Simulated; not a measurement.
# Ge5Mo: what a guessed cell relaxes into

Aim: relax a trial structure of Ge5Mo and see where it ends.

Computed with an electronic-structure code (DFT PBE, scalar-relativistic, plane waves, PAW, unless a step's input says otherwise).

## Step 1: Starting point

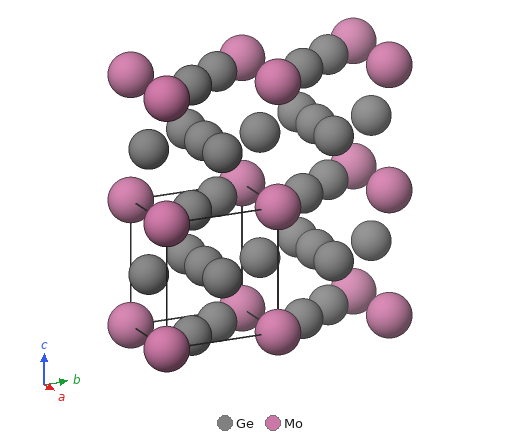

Start, viewed slightly off an axis; germanium grey, molybdenum pink. 1×2×2 cells are drawn. Atoms on the faces are drawn again on the opposite ones.

As a file:

```
Ge Mo
1.0
     5.35110    0.00000    0.00000
    -2.67555    4.63419    0.00000
     0.00000    0.00000    4.42162
Ge Mo
5 1
Direct
  0.33333 0.66667 0.00000
  0.66667 0.33333 0.00000
  0.50000 0.00000 0.50000
  0.50000 0.50000 0.50000
  0.00000 0.50000 0.50000
  0.00000 0.00000 0.00000
```

A structure generator made this guess: species swapped into a database cell of EuAg5 (P6/mmm, No. 191), with Mo on the Eu sites and Ge on the Ag sites. Its size is a rough estimate.

## Step 2: The guess as it stands, on a coarse mesh

Contents of input.yaml:

```yaml
crystal:
  lattice:
    - [5.35109693, 0.0, 0.0]
    - [-2.67554847, 4.63418588, 0.0]
    - [0.0, 0.0, 4.42162174]
  atoms:
    - { symbol: Ge, position: [0.33333333, 0.66666667, 0.0] }
    - { symbol: Ge, position: [0.66666667, 0.33333333, 0.0] }
    - { symbol: Ge, position: [0.5, 0.0, 0.5] }
    - { symbol: Ge, position: [0.5, 0.5, 0.5] }
    - { symbol: Ge, position: [0.0, 0.5, 0.5] }
    - { symbol: Mo, position: [0.0, 0.0, 0.0] }
basis:
  ecutwfc: 420
kpoints:
  mp_grid: { grid: [6, 6, 4] }
hamiltonian:
  xc: pbe
scf:
  occupations: { method: gaussian, width: 0.1 }
  lower_state_search: "off"
output:
  forces: true
  stress: true
  eigenvalues: true
```

Started as:

```sh
dft run input.yaml --threads 1 --pin off --max-ram 2560MiB --backend cpu --events-out ev --progress --plain --runs-dir out
```

Standard output, shortened:

```text
[...]
SCF converged after 8 iterations
Free energy (F): -26425.491723 eV
[...]
E sigma→0 (E₀):  -26425.481295 eV
Entropy (-TS):   -0.020855 eV (-3.476 meV/atom)
Fermi energy:    12.608391 eV
[...]
--- Forces (eV/Å), atoms counted from 1 ---
  atom   1  Ge    -0.00000000    -0.00000000     0.00000000
  atom   2  Ge     0.00000000     0.00000000     0.00000000
  atom   3  Ge    -0.00000000     0.00000000     0.00000000
  atom   4  Ge    -0.00000000    -0.00000000     0.00000000
  atom   5  Ge     0.00000000     0.00000000     0.00000000
  atom   6  Mo     0.00000000    -0.00000000     0.00000000
[...]
--- Stress (GPa, compression-positive) ---
        1.286398       0.000000       0.000000
        0.000000       1.286398       0.000000
        0.000000       0.000000      13.316069
  P = ⅓ Tr σ = 5.2963 GPa (52.963 kbar)
--- Band table (eV; the first three rows and the last of 21) ---
[...]
```

It took 9.9 s on 1 thread of Intel Xeon at 2.50GHz (Skylake/Cascade Lake), shared host; peak memory 0.43 GiB.

From the probe: pressure 5.3 GPa, largest force 0.00 eV/Å, gap on this mesh none (metal). A guess like this is first relaxed loosely on the coarse mesh.

## Step 3: Coarse relaxation

input.yaml, as its differences from that of step 2:

```diff
@@ -25 +25,6 @@
   eigenvalues: true
+relax:
+  adjacent_minimum: "off"
+  f_tol: 0.04
+  max_steps: 70
+  cell: { stress_tol: 0.4 }
```

Started as:

```sh
dft run input.yaml --threads 1 --pin off --max-ram 2560MiB --backend cpu --events-out ev --progress --plain --runs-dir out
```

Standard output:

```text
Warning: RAYON_NUM_THREADS=1 ignored (pool sized by the plan → 1); use --threads N
Engine: dft, x86_64-unknown-linux-gnu
Pseudopotentials: kind: paw
Pseudopotential: Ge, paw, valence charge 14, recommended cutoff 420 eV (normal), Ge.paw
Pseudopotential: Mo, paw, valence charge 14, recommended cutoff 420 eV (normal), Mo.paw
Functional definition: PBE
  parameter kappa = 0.804
  parameter beta = 0.06672455060314922
  exchange = pbe_x(kappa = kappa, mu = beta*pi^2/3)
  correlation = pbe_c(beta = beta)
Crystal: 6 atoms, lattice volume = 109.647 Å³
Basis set: ecut = 420 eV, 2133 PW (Γ), exchange–correlation on 72×72×60 points (8 copies of the dense FFT grid, shifted against one another)
Bands: 51, of which v1, the nominal top of the filled ones, is band 42 counted from 1 (41 counted from 0)
Symmetry: 24 space group operations
Space group: P6/mmm (ITA 191), of the structure as read, at distance tolerance 4.8e-5 Å
k-points: 21 of 144
Non-local potential: Ge, projectors of the file, l = 0: 2, l = 1: 2, l = 2: 3, l = 3: 1
Non-local potential: Mo, projectors of the file, l = 0: 3, l = 1: 2, l = 2: 2, l = 3: 1
PAW form: soft (Blöchl's): semilocal exchange-correlation on the pseudo side does not see the compensation charge
PAW one-centre angular grid: Ge, 590 points (default); XC on 64 Gauss nodes
PAW one-centre angular grid: Mo, 590 points (default); XC on 64 Gauss nodes
Initial density: superposition of atomic densities (neutral atoms: chi_scale 0, normalization atom), corrected by the library's trained network
Initial wavefunctions: pseudopotential atomic-orbital guess
Functional: x = pbe(κ = 0.804, μ = 0.2195149727645171), c = pbe(β = 0.06672455060314922)
SCF iter   1: F=—  HF=-26425.507526 eV  |F-HF|=—  |Δ(HF+E_count)|=         —  Δρ=7.90e-3  dr2=8.84e-2  ethr=1.77e-3  ⟨swp⟩=5.4  Hψ=3511  notcnv=0
preconditioner: auto → Kerker (q_TF=auto, 2.610 Å⁻¹)  [metal: Δε(μ)=0.014 eV  Ē_g=20.336 eV  σ=0.100 eV  W_gap=0.08  n_scr=26 (ndim 8)  ℏωp=30.9 eV  f_vac=0.000  D(μ)=3.96/eV (n_scr^D=26)]
SCF iter   2: F=—  HF=-26425.496622 eV  |F-HF|=—  |Δ(HF+E_count)|=   1.09e-2  Δρ=4.06e-3  dr2=2.78e-2  ethr=1.05e-4  ⟨swp⟩=1.0  Hψ=1239  notcnv=0
SCF iter   3: F=—  HF=-26425.492218 eV  |F-HF|=—  |Δ(HF+E_count)|=   4.40e-3  Δρ=8.39e-4  dr2=1.90e-3  ethr=3.31e-5  ⟨swp⟩=1.9  Hψ=1098  notcnv=0
SCF iter   4: F=—  HF=-26425.491934 eV  |F-HF|=—  |Δ(HF+E_count)|=   2.84e-4  Δρ=3.60e-4  dr2=2.05e-4  ethr=2.26e-6  ⟨swp⟩=2.0  Hψ=1525  notcnv=0
SCF iter   5: F=—  HF=-26425.491806 eV  |F-HF|=—  |Δ(HF+E_count)|=   1.28e-4  Δρ=1.99e-4  dr2=6.16e-5  ethr=2.45e-7  ⟨swp⟩=2.0  Hψ=1738  notcnv=0
SCF iter   6: F=—  HF=-26425.491722 eV  |F-HF|=—  |Δ(HF+E_count)|=   8.38e-5  Δρ=6.15e-5  dr2=5.55e-6  ethr=7.33e-8  ⟨swp⟩=2.0  Hψ=1258  notcnv=0
SCF iter   7: F=—  HF=-26425.491723 eV  |F-HF|=—  |Δ(HF+E_count)|=   1.13e-6  Δρ=1.61e-5  dr2=2.56e-7  ethr=6.60e-9  ⟨swp⟩=2.0  Hψ=1890  notcnv=0
SCF iter   8: F=-26425.491723 eV  HF=-26425.491723 eV  |F-HF|=6.31e-8  |Δ(HF+E_count)|=   1.10e-7  Δρ=7.11e-6  dr2=5.49e-8  ethr=1.19e-10  ⟨swp⟩=8.0  Hψ=4355  notcnv=0
SCF 1 converged in 8 iterations: F = -26425.491723 eV  dr2 = 5.49e-8
relax step   1: F+E_penalty+E_count = -26425.49172307 eV  Δ(F+E_penalty+E_count) = +0.000e0 eV  max|allowed force component| = 1.850e-17 eV/Å  Δτ_max = 0.0000 Å  P = +5.296 GPa  Ω = 109.647 Å³  (8 SCF iters, dr2 threshold 1.00e-7 eV, accepted)
Crystal: 6 atoms, lattice volume = 114.680 Å³
Basis set: ecut = 420 eV, 2217 PW (Γ), exchange–correlation on 72×72×60 points (8 copies of the dense FFT grid, shifted against one another)
Initial density: handed on by an earlier stage of this run
Initial wavefunctions: those handed on with the density
iter 1 solved again at ethr=1.47e-4 eV; its pass at ethr=3.10e-3 eV (dr2=1.24e-1 eV) is discarded
SCF iter   1: F=—  HF=-26425.857644 eV  |F-HF|=—  |Δ(HF+E_count)|=         —  Δρ=7.55e-3  dr2=1.27e-1  ethr=1.47e-4  ⟨swp⟩=1.1  Hψ=5058  notcnv=0
preconditioner: auto → Kerker (q_TF=auto, 2.590 Å⁻¹)  [metal: Δε(μ)=0.028 eV  Ē_g=20.138 eV  σ=0.100 eV  W_gap=0.15  n_scr=26 (ndim 8)  ℏωp=30.2 eV  f_vac=0.000  D(μ)=5.93/eV (n_scr^D=70)]
SCF iter   2: F=—  HF=-26425.851285 eV  |F-HF|=—  |Δ(HF+E_count)|=   6.36e-3  Δρ=4.07e-3  dr2=3.68e-2  ethr=1.47e-4  ⟨swp⟩=1.0  Hψ=1071  notcnv=0
SCF iter   3: F=—  HF=-26425.848582 eV  |F-HF|=—  |Δ(HF+E_count)|=   2.70e-3  Δρ=7.50e-4  dr2=9.35e-4  ethr=4.38e-5  ⟨swp⟩=1.1  Hψ=1073  notcnv=0
SCF iter   4: F=—  HF=-26425.848517 eV  |F-HF|=—  |Δ(HF+E_count)|=   6.53e-5  Δρ=1.90e-4  dr2=3.90e-5  ethr=1.11e-6  ⟨swp⟩=2.5  Hψ=1853  notcnv=0
SCF iter   5: F=—  HF=-26425.848413 eV  |F-HF|=—  |Δ(HF+E_count)|=   1.04e-4  Δρ=7.27e-5  dr2=5.12e-6  ethr=4.64e-8  ⟨swp⟩=2.0  Hψ=1867  notcnv=0
SCF iter   6: F=—  HF=-26425.848413 eV  |F-HF|=—  |Δ(HF+E_count)|=   1.02e-7  Δρ=2.51e-5  dr2=7.97e-7  ethr=6.09e-9  ⟨swp⟩=2.0  Hψ=1856  notcnv=0
SCF iter   7: F=-26425.848413 eV  HF=-26425.848413 eV  |F-HF|=1.94e-8  |Δ(HF+E_count)|=   1.64e-7  Δρ=4.58e-6  dr2=4.07e-8  ethr=7.14e-10  ⟨swp⟩=4.8  Hψ=3451  notcnv=0
SCF 2 converged in 7 iterations: F = -26425.848413 eV  dr2 = 4.07e-8
relax step   2: F+E_penalty+E_count = -26425.84841324 eV  Δ(F+E_penalty+E_count) = -3.567e-1 eV  max|allowed force component| = 5.243e-17 eV/Å  Δτ_max = 0.0000 Å  P = +0.751 GPa  Ω = 114.680 Å³  energy of the carried Pulay correction = -1.046e-3 eV  (7 SCF iters, dr2 threshold 6.00e-7 eV, accepted)
Crystal: 6 atoms, lattice volume = 115.675 Å³
Basis set: ecut = 420 eV, 2255 PW (Γ), exchange–correlation on 72×72×60 points (8 copies of the dense FFT grid, shifted against one another)
iter 1 solved again at ethr=1.69e-4 eV; its pass at ethr=3.10e-3 eV (dr2=1.42e-1 eV) is discarded
SCF iter   1: F=—  HF=-26426.139917 eV  |F-HF|=—  |Δ(HF+E_count)|=         —  Δρ=8.59e-3  dr2=1.46e-1  ethr=1.69e-4  ⟨swp⟩=1.0  Hψ=5280  notcnv=0
preconditioner: auto → Kerker (q_TF=auto, 2.587 Å⁻¹)  [metal: Δε(μ)=0.040 eV  Ē_g=20.118 eV  σ=0.100 eV  W_gap=0.22  n_scr=26 (ndim 8)  ℏωp=30.1 eV  f_vac=0.000  D(μ)=5.67/eV (n_scr^D=58)]
SCF iter   2: F=—  HF=-26426.130846 eV  |F-HF|=—  |Δ(HF+E_count)|=   9.07e-3  Δρ=4.44e-3  dr2=4.07e-2  ethr=1.69e-4  ⟨swp⟩=1.0  Hψ=1071  notcnv=0
SCF iter   3: F=—  HF=-26426.127262 eV  |F-HF|=—  |Δ(HF+E_count)|=   3.58e-3  Δρ=8.17e-4  dr2=1.14e-3  ethr=4.84e-5  ⟨swp⟩=1.1  Hψ=1073  notcnv=0
SCF iter   4: F=—  HF=-26426.127143 eV  |F-HF|=—  |Δ(HF+E_count)|=   1.19e-4  Δρ=2.58e-4  dr2=7.83e-5  ethr=1.36e-6  ⟨swp⟩=2.0  Hψ=1842  notcnv=0
SCF iter   5: F=—  HF=-26426.127048 eV  |F-HF|=—  |Δ(HF+E_count)|=   9.54e-5  Δρ=9.51e-5  dr2=1.16e-5  ethr=9.32e-8  ⟨swp⟩=2.0  Hψ=1863  notcnv=0
SCF iter   6: F=—  HF=-26426.127048 eV  |F-HF|=—  |Δ(HF+E_count)|=   5.54e-7  Δρ=2.39e-5  dr2=9.89e-7  ethr=1.38e-8  ⟨swp⟩=2.6  Hψ=1738  notcnv=0
SCF iter   7: F=-26426.127048 eV  HF=-26426.127048 eV  |F-HF|=3.81e-8  |Δ(HF+E_count)|=   6.82e-8  Δρ=4.91e-6  dr2=5.78e-8  ethr=7.14e-10  ⟨swp⟩=5.2  Hψ=3682  notcnv=0
SCF 3 converged in 7 iterations: F = -26426.127048 eV  dr2 = 5.78e-8
relax step   3: F+E_penalty+E_count = -26426.12704828 eV  Δ(F+E_penalty+E_count) = -2.786e-1 eV  max|allowed force component| = 1.542e-16 eV/Å  Δτ_max = 0.0000 Å  P = -0.675 GPa  Ω = 115.675 Å³  energy of the carried Pulay correction = -1.279e-3 eV  (7 SCF iters, dr2 threshold 6.00e-7 eV, accepted)
[... 12 lines left out ...]
relax step   4: F+E_penalty+E_count = -26426.28058133 eV  Δ(F+E_penalty+E_count) = -1.535e-1 eV  max|allowed force component| = 1.079e-16 eV/Å  Δτ_max = 0.0000 Å  P = +0.227 GPa  Ω = 114.184 Å³  energy of the carried Pulay correction = -1.026e-3 eV  (7 SCF iters, dr2 threshold 6.00e-7 eV, accepted)
[... 12 lines left out ...]
relax step   5: F+E_penalty+E_count = -26426.28088914 eV  Δ(F+E_penalty+E_count) = -3.078e-4 eV  max|allowed force component| = 2.190e-16 eV/Å  Δτ_max = 0.0000 Å  P = +0.137 GPa  Ω = 114.324 Å³  energy of the carried Pulay correction = -1.055e-3 eV  (6 SCF iters, dr2 threshold 4.79e-7 eV, accepted)
[... 12 lines left out ...]
relax step   6: F+E_penalty+E_count = -26426.30034466 eV  Δ(F+E_penalty+E_count) = -1.946e-2 eV  max|allowed force component| = 1.449e-16 eV/Å  Δτ_max = 0.0000 Å  P = +0.487 GPa  Ω = 114.324 Å³  stress off target by 1.05e0 GPa  SCF on the basis re-selected at this cell (its energy is not comparable with the rows above)  (7 SCF iters)
[... 13 lines left out ...]
relax step   7: F+E_penalty+E_count = -26426.30297433 eV  Δ(F+E_penalty+E_count) = -2.630e-3 eV  max|allowed force component| = 7.401e-17 eV/Å  Δτ_max = 0.0000 Å  P = +0.064 GPa  Ω = 115.058 Å³  energy of the carried Pulay correction = -1.806e-4 eV  (6 SCF iters, dr2 threshold 6.00e-7 eV, accepted)
iter 1 solved again at ethr=1.08e-7 eV; its pass at ethr=3.10e-3 eV (dr2=9.08e-5 eV) is discarded
SCF iter   1: F=—  HF=-26426.302681 eV  |F-HF|=—  |Δ(HF+E_count)|=         —  Δρ=2.65e-4  dr2=1.70e-6  ethr=1.08e-7  ⟨swp⟩=3.0  Hψ=5837  notcnv=0
preconditioner: auto → Kerker (q_TF=auto, 2.589 Å⁻¹)  [metal: Δε(μ)=0.014 eV  Ē_g=20.256 eV  σ=0.100 eV  W_gap=0.08  n_scr=28 (ndim 8)  ℏωp=30.2 eV  f_vac=0.001  D(μ)=4.49/eV (n_scr^D=28)]
SCF iter   2: F=—  HF=-26426.303052 eV  |F-HF|=—  |Δ(HF+E_count)|=   3.70e-4  Δρ=1.34e-4  dr2=4.43e-7  ethr=2.02e-9  ⟨swp⟩=2.0  Hψ=1317  notcnv=0
SCF iter   3: F=—  HF=-26426.303168 eV  |F-HF|=—  |Δ(HF+E_count)|=   1.16e-4  Δρ=4.55e-6  dr2=2.88e-9  ethr=4.57e-12  ⟨swp⟩=3.9  Hψ=4625  notcnv=0
iter 4 did not close the SCF: its close was put off for the readings that it lacked (scf_convergence_deferred on its scf_iter line)
SCF iter   4: F=-26426.303168 eV  HF=-26426.303168 eV  |F-HF|=6.55e-11  |Δ(HF+E_count)|=   9.61e-8  Δρ=4.08e-7  dr2=1.90e-10  ethr=3.43e-12  ⟨swp⟩=2.0  Hψ=1859  notcnv=0
iter 5 did not close the SCF: its close was put off for the readings that it lacked (scf_convergence_deferred on its scf_iter line)
SCF iter   5: F=-26426.303168 eV  HF=-26426.303168 eV  |F-HF|=0.00e0  |Δ(HF+E_count)|=  1.82e-11  Δρ=2.08e-7  dr2=5.80e-11  ethr=1.00e-12  ⟨swp⟩=1.0  Hψ=1071  notcnv=0
SCF iter   6: F=-26426.303168 eV  HF=-26426.303168 eV  |F-HF|=0.00e0  |Δ(HF+E_count)|=  2.55e-11  Δρ=6.37e-8  dr2=1.05e-11  ethr=1.00e-12  ⟨swp⟩=1.1  Hψ=2232  notcnv=0
SCF 8 converged in 6 iterations: F = -26426.303168 eV  dr2 = 1.05e-11
relax step   8: F+E_penalty+E_count = -26426.30316808 eV  Δ(F+E_penalty+E_count) = -1.937e-4 eV  max|allowed force component| = 1.604e-16 eV/Å  Δτ_max = 0.0000 Å  P = +0.061 GPa  Ω = 115.058 Å³  stress off target by 1.66e-1 GPa  SCF on the basis re-selected at this cell (its energy is not comparable with the rows above)  (6 SCF iters)
basis re-selected at this cell: Δ(F+E_penalty+E_count) = -1.937e-4 eV, ΔP = -0.003 GPa vs the last step (what re-selecting the basis moved, of the pressure what is left beyond the Pulay correction that the steps carried, after the strain that the cell walked since its last selection, with what the two solves' SCF thresholds leave and, on support functions, any second-order correction that the steps lacked; it is no measure of the basis error at this ecutwfc). This SCF's stress stands 1.66e-1 GPa from its target on what of the cell is left free (relax.cell.stress_tol is 4.00e-1 GPa) and its largest allowed force component is 1.60e-16 eV/Å (relax.f_tol is 4.00e-2 eV/Å): within both
SCF converged after 6 iterations
Free energy (F): -26426.303168 eV
Harris-Foulkes:  -26426.303168 eV  (|F-HF|=0.00e0)
Internal energy: -26426.280697 eV  (E = F + TS)
E sigma→0 (E₀):  -26426.291933 eV
Entropy (-TS):   -0.022471 eV (-3.745 meV/atom)
Fermi energy:    11.717761 eV
--- Per-component energies (eV) ---
  E_band       = -701.240716
  E_kinetic    = 991.492010
  E_local      = -12126.917686  (includes V_loc(G=0)·N_el)
  E_nonlocal   = 2225.459460
  E_hartree    = 5219.909567
  E_xc         = -559.682871
  E_vxc        = -549.281119  (∫ρ·V_xc dr)
  E_paw        = -13286.473909  (= ΣΔE_a)
  E_vpaw       = -1681.814219  (= ΣTr[D̂ρ^β])
  E_aug_tail   = 0.001646  (compensation charges beyond the density's cutoff)
  E_ewald      = -8890.068914
  E_smearing   = -0.022471  (= −TS)
  E_closure    = -0.000000  (closes the sum)
  Σ components = -26426.303168   (vs F -26426.303168, Δ=0.00e0)
--- Forces (eV/Å), atoms counted from 1 ---
  atom   1  Ge    -0.00000000     0.00000000     0.00000000
  atom   2  Ge     0.00000000    -0.00000000     0.00000000
  atom   3  Ge     0.00000000     0.00000000     0.00000000
  atom   4  Ge     0.00000000    -0.00000000     0.00000000
  atom   5  Ge     0.00000000     0.00000000     0.00000000
  atom   6  Mo     0.00000000     0.00000000     0.00000000
  max |Σ_I F_I| component: 3.70e-17 eV/Å
--- Stress (GPa, compression-positive) ---
        0.008289       0.000000       0.000000
       -0.000000       0.008289       0.000000
        0.000000       0.000000       0.165796
  P = ⅓ Tr σ = 0.0608 GPa (0.608 kbar)
--- Band table (eV; the first three rows and the last of 21) ---
  k-point 0: bands = ["-49.1515", "-23.2410", "-23.1984", "-23.1984", "-13.3220", "-13.2449", "-13.2449", "-13.1851", "-13.1052", "-13.0952", "-13.0952", "-13.0047", "-13.0047", "-12.9966", "-12.9966", "-12.9951", "-12.9381", "-12.9381", "-12.8442", "-12.8422", "-12.8082", "-12.8082", "-12.8073", "-12.7739", "-12.7739", "-12.7388", "-12.7388", "-12.7078", "-12.7078", "-1.5288", "3.3982", "4.2784", "5.4841", "5.4841", "6.0098", "8.5802", "8.6855", "8.6855", "9.6927", "9.6927", "11.3144", "11.3144", "11.3641", "12.0574", "12.9154", "12.9154", "13.9679", "13.9679", "14.1231", "14.7894", "14.7894"]
  k-point 1: bands = ["-49.1515", "-23.2413", "-23.1984", "-23.1984", "-13.3215", "-13.2447", "-13.2447", "-13.1936", "-13.1018", "-13.0924", "-13.0924", "-13.0098", "-13.0098", "-12.9958", "-12.9958", "-12.9951", "-12.9409", "-12.9409", "-12.8469", "-12.8422", "-12.7992", "-12.7992", "-12.7982", "-12.7782", "-12.7782", "-12.7398", "-12.7398", "-12.7074", "-12.7074", "-1.2380", "1.9732", "4.6205", "5.7654", "5.7654", "7.3196", "8.1039", "8.6514", "8.6514", "8.6618", "8.6618", "11.5896", "11.5896", "11.7478", "13.4159", "13.4159", "13.4383", "13.4383", "13.8767", "14.0614", "15.9096", "15.9096"]
  k-point 2: bands = ["-49.1515", "-23.2416", "-23.1984", "-23.1984", "-13.3210", "-13.2446", "-13.2446", "-13.2017", "-13.0984", "-13.0897", "-13.0897", "-13.0149", "-13.0149", "-12.9952", "-12.9948", "-12.9948", "-12.9430", "-12.9430", "-12.8496", "-12.8422", "-12.7907", "-12.7907", "-12.7895", "-12.7826", "-12.7826", "-12.7409", "-12.7409", "-12.7069", "-12.7069", "-0.7546", "0.8603", "5.4134", "5.9553", "6.2363", "6.2363", "7.6745", "7.6745", "8.6387", "8.6387", "10.5872", "12.1874", "12.1874", "12.3575", "12.5833", "12.5833", "13.4636", "13.6028", "13.6028", "14.1537", "15.2339", "16.0196"]
  k-point 20: bands = ["-49.1515", "-23.2415", "-23.1993", "-23.1993", "-13.1876", "-13.1709", "-13.1709", "-13.1209", "-13.1209", "-13.0638", "-13.0638", "-13.0629", "-13.0403", "-13.0239", "-13.0239", "-13.0226", "-12.9974", "-12.9974", "-12.9677", "-12.8206", "-12.8206", "-12.7989", "-12.7893", "-12.7893", "-12.7787", "-12.7683", "-12.7201", "-12.7201", "-12.6812", "0.9929", "0.9929", "2.6437", "2.6437", "4.5147", "6.8068", "10.0762", "10.0762", "10.4849", "10.4849", "11.5804", "11.8273", "11.8621", "11.8621", "13.4153", "13.4153", "14.0831", "14.0831", "14.4991", "14.5644", "14.5644", "16.8152"]
--- Relaxed structure (6 steps of the walk, 6 accepted, 2 SCFs on fresh bases) ---
  F+E_penalty+E_count = -26426.30316808 eV   max|allowed force component| = 1.604e-16 eV/Å   (the final SCF, on the basis selected at the relaxed cell)
  cell:  # Å, volume = 115.0585 Å³
    - [5.09903475088129, 2.750771601616873e-9, 0.0]
    - [-2.549517377822883, 4.415893627667468, 0.0]
    - [0.0, 0.0, 5.109895400769292]
  atoms:
    - { symbol: Ge, position: [0.33333333333333326, 0.6666666666666665, 0.0] }
    - { symbol: Ge, position: [0.6666666666666666, 0.3333333333333333, 0.0] }
    - { symbol: Ge, position: [0.5, -5.169878828456423e-26, 0.49999999999999994] }
    - { symbol: Ge, position: [0.5, 0.5, 0.49999999999999994] }
    - { symbol: Ge, position: [0.0, 0.5, 0.49999999999999994] }
    - { symbol: Mo, position: [6.542388787819296e-35, 5.786539482491525e-35, 0.0] }
```

Run time: 91 s. Hardware: 1 thread of Intel Xeon at 2.50GHz (Skylake/Cascade Lake), shared host; peak memory 0.46 GiB.

The steps of the relaxation:

```
step  energy from step 1 (eV/cell)  largest force component (eV/Å)  pressure (GPa)  volume (Å³)
   1                        0.0000                          0.0000            5.30       109.65
   2                       -0.3567                          0.0000            0.75       114.68
   3                       -0.6353                          0.0000           -0.68       115.67
   4                       -0.7889                          0.0000            0.23       114.18
   5                       -0.7892                          0.0000            0.14       114.32
   6                       -0.8086                          0.0000            0.49       114.32
   7                       -0.8113                          0.0000            0.06       115.06
   8                       -0.8114                          0.0000            0.06       115.06
```

Step 1 is the start. Steps 6, 8 each repeat the geometry before them on a plane-wave basis chosen anew, so the energy can jump there without any move.

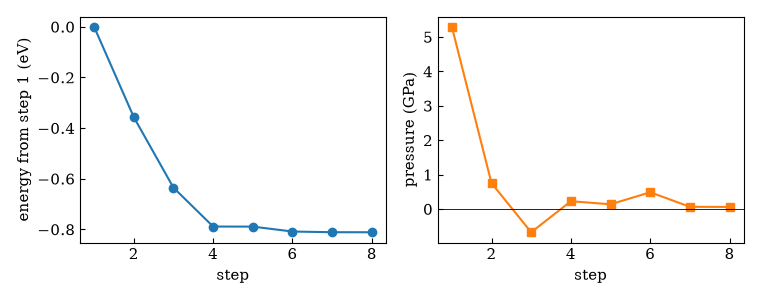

Energy and pressure along the relaxation.

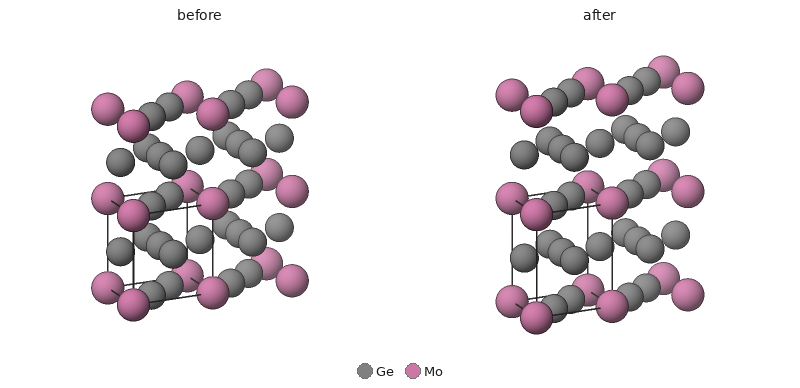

The structure before (left) and after (right) the relaxation, drawn at the same scale.

|  | before | after | change |
| --- | --- | --- | --- |
| a (Å) | 5.351 | 5.099 | -4.7 % |
| b (Å) | 5.351 | 5.099 | -4.7 % |
| c (Å) | 4.422 | 5.110 | +15.6 % |
| volume (Å³/atom) | 18.27 | 19.18 | +4.9 % |
| shortest distance (Å) | 2.676 | 2.550 | -4.7 % |
| space group (0.01 Å) | P6/mmm | P6/mmm | same |

The run keeps the 24 symmetry operations of the start, so it could not have lowered the symmetry.

(Continued in part 2 of 3.)
